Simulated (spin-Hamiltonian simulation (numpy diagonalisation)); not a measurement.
# Energy levels of a spin-3/2 vacancy in a magnetic field

Levels of a spin Hamiltonian for a vacancy with spin 3/2 with the field along x. Spin S = 3/2; g = 2.0027; D = 19.8 MHz.

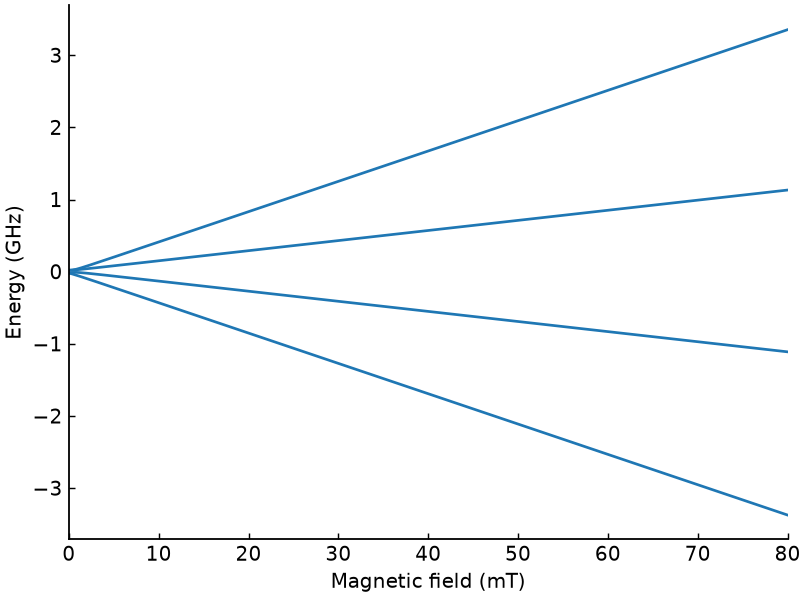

The diagram has 4 levels: 2S + 1 = 4 for the electron spin; the nucleus is left out. At zero field they fall into two groups, 39.6 MHz apart. The splitting is the zero-field splitting of the electron spin. Levels 2 and 3, counted from below, come closest at 0.5 mT, where 33.0 MHz still part them.

Values given without a source come from calculations.
